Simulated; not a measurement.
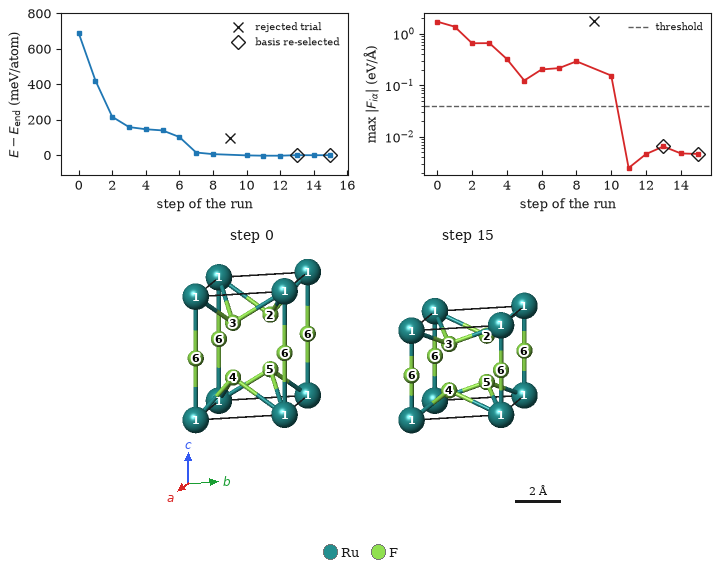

First and last geometry of a relaxation of a crystal of RuF₅ (a generated structure, set up in P6/mmm) (coarse preliminary run), with the history of the run. The picture is a ball-and-stick view of the cell of the calculation, seen slightly off an axis.

Level of theory: DFT PBE, scalar-relativistic, plane waves, PAW.

Input file:
```yaml
crystal:
  lattice:
    - [4.16083299, 0.0, 0.0]
    - [-2.0804165, 3.60338707, 0.0]
    - [0.0, 0.0, 5.70504208]
  atoms:
    - { symbol: Ru, position: [0.0, 0.0, 0.0], spin: 1.0 }
    - { symbol: F, position: [0.33333333, 0.66666667, 0.72169411] }
    - { symbol: F, position: [0.66666667, 0.33333333, 0.72169411] }
    - { symbol: F, position: [0.66666667, 0.33333333, 0.27830589] }
    - { symbol: F, position: [0.33333333, 0.66666667, 0.27830589] }
    - { symbol: F, position: [0.0, 0.0, 0.5] }
basis:
  ecutwfc: 420
kpoints:
  mp_grid: { grid: [6, 6, 4] }
hamiltonian:
  xc: pbe
scf:
  occupations: { method: gaussian, width: 0.1 }
  lower_state_search: "off"
output:
  forces: true
  stress: true
  eigenvalues: true
  populations: true
magnetization:
  spin_polarized: true
relax:
  adjacent_minimum: "off"
  f_tol: 0.04
  max_steps: 70
  cell: { stress_tol: 0.4 }
```

Run as
```bash
dft run input.yaml --threads 1 --pin off --max-ram 2560MiB --backend cpu --events-out ev --progress --plain --runs-dir out
```

### What do the curves and the structures tell?

It converged. The largest moves relative to the cell, 0.16 Å, are those of F2, F3, F4 and F5. F3 goes along +c. Ru stays in place. The volume changes by −26.4 %, with a = b 4.161 → 4.192 Å (+0.8 %), c 5.705 → 4.139 Å (−27.5 %). Near-neighbour distances that change, for instance: Ru1–F6 2.853 → 2.069 Å, Ru1–F2 2.880 → 2.617 Å. The space group stays P6/mmm (No. 191). The energy falls by 690 meV per atom in 12 accepted moves (15 points after the start). The largest force component goes from 1.7 to 0.0046 eV/Å. The pressure goes from −13.84 to −0.03 GPa. The line search rejected the trial step at point 9 of the run. At 2 points the geometry stayed and the basis and grid were re-selected for the new cell (energy shift of 3.1 meV per atom at most each time). The run may lie on a higher electronic state than the lowest, so the end point isn't shown to be the ground-state structure. Cost: 3.7 min on 1 thread of Arm Neoverse V1 (shared host), peak memory 0.54 GiB.

| step | E − E(0), meV/atom | largest force component, eV/Å | pressure, GPa | volume, Å³/atom | note |
| --- | --- | --- | --- | --- | --- |
| 0 | 0.00 | 1.7278 | -13.84 | 14.256 |  |
| 1 | -268.46 | 1.3808 | -13.28 | 13.049 |  |
| 2 | -473.18 | 0.6572 | -9.15 | 11.598 |  |
| 3 | -531.17 | 0.6604 | 4.93 | 9.844 |  |
| 4 | -543.49 | 0.3243 | -0.38 | 10.009 |  |
| 5 | -550.13 | 0.1240 | -0.44 | 10.036 |  |
| 6 | -587.31 | 0.2038 | 1.97 | 9.876 |  |
| 7 | -674.96 | 0.2158 | 8.87 | 9.743 |  |
| 8 | -683.96 | 0.2929 | 3.80 | 10.490 |  |
| 9 | -594.65 | 1.8018 | -1.87 | 10.903 | rejected |
| 10 | -691.09 | 0.1548 | -1.08 | 10.676 |  |
| 11 | -692.78 | 0.0025 | 0.12 | 10.552 |  |
| 12 | -692.87 | 0.0046 | 0.00 | 10.547 |  |
| 13 | -689.81 | 0.0065 | -0.52 | 10.547 | same geometry, new basis |
| 14 | -690.20 | 0.0047 | 0.03 | 10.498 |  |
| 15 | -689.87 | 0.0046 | -0.03 | 10.498 | same geometry, new basis |
